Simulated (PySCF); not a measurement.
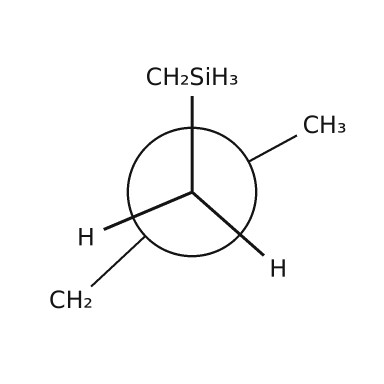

A Newman projection along the C–C bond, carbon in front; angles are drawn as computed, but eclipsed bonds slightly apart. Geometry: a frame of a GFN2-xTB molecular-dynamics simulation, not a minimum.

Question: Which molecule is it?

Answer: C5H12Si, C=C(C)CC[SiH3]

Question: What is the torsion angle from the front CH2SiH3 to the back CH3? The sign is positive where the front bond must turn clockwise to cover the back bond.

Answer: 62°, synclinal (gauche).

Run time: the PBE0/pcSseg-1 NMR shielding run behind this (18 atoms in its input) took 60 s (wall time) on one thread (processor not recorded).
